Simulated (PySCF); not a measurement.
## Electronic structure of C₂H₅AlO₂ (SMILES C=[CH][Al]([OH])[OH]) in real space

```xyz
10

O    -0.0630   -2.4367   -0.3618
Al   -0.3555   -0.7712   -0.1818
O    -1.8780   -0.0437   -0.3927
C     1.0962    0.4063    0.2925
C     0.8962    1.7256    0.4358
H    -0.6719   -3.1278   -0.6201
H    -2.7165   -0.4368   -0.6304
H     2.1164    0.0322    0.4533
H    -0.0920    2.1793    0.2923
H     1.7036    2.4204    0.7025
```

Geometry: PBE0-D3(BJ)/def2-SVP.

Method: PBE0/pcSseg-2, SCF density, gas phase, non-relativistic (PySCF).

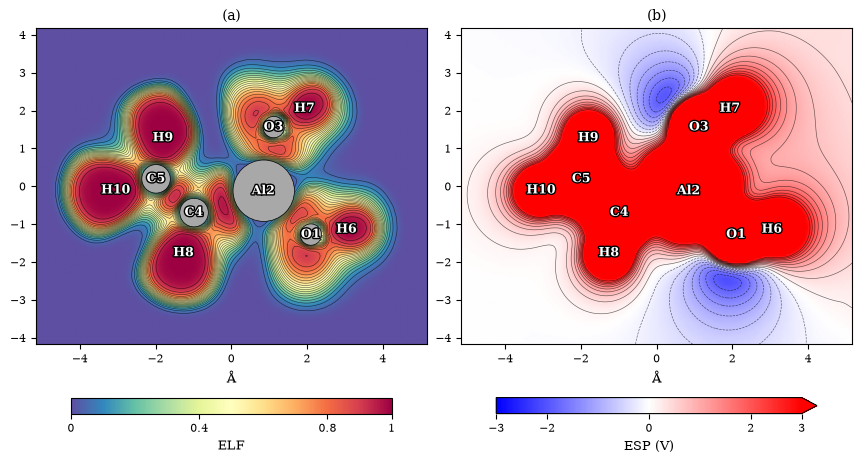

Figure 1. (a) ELF; (b) molecular electrostatic potential on the molecular plane. Grey discs cover the atomic cores in the ELF map.

**Read the bonding off the picture.**

The plane passes through O, Al, C and H nuclei.
C–C (1.34 Å): the ELF peaks at about 0.90 between the atoms; a multiple bond.
Al–O (1.70 Å): the ELF peaks at about 0.85 in the valence shell of O, 0.6 Å from its nucleus, and is about 0.45 at the midpoint.
C–Al (1.93 Å): the ELF peaks at about 0.95 between the atoms, as expected for a shared but strongly polarised pair.
O–H (0.96 Å): the ELF climbs to about 1 towards the hydrogen, as it does in any bond to H: a covalent bond by its length.
C–H (1.10 Å): the ELF climbs to about 1 towards the hydrogen: an ordinary covalent bond to hydrogen.
The ELF also peaks beside O1 and O3, away from the bonds: lone-pair regions.
In this plane, outside the dense part of the molecule, the potential is most negative (−2.1 V) near O1.

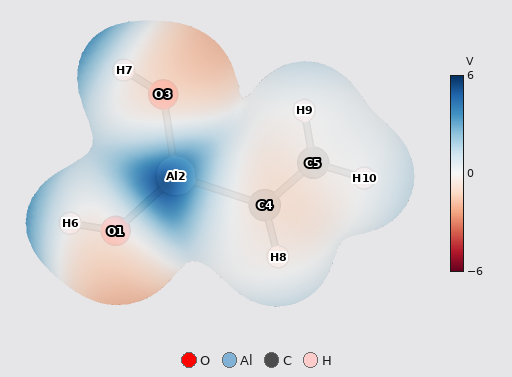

Figure 2. The molecular electrostatic potential painted on the density surface at 0.004 e/bohr³, seen across its widest extent; the colour scale runs from red (negative) to blue (positive).

**Where is the surface potential most negative and most positive?**

The most negative region (about −1.8 V) lies over O1, the most positive (about +5.1 V) over Al2. O1 is a likely acceptor of a hydrogen bond.

**What dipole moment does the calculation give?**

Its dipole moment is 1.72 D.

Time and hardware: the PBE0/pcSseg-2 NMR shielding run behind this (10 atoms in its input) took 29 s (wall time) on one thread of Intel Xeon Platinum 8488C, with a peak memory of 0.93 GiB. The host was shared with other jobs, which can slow a run.
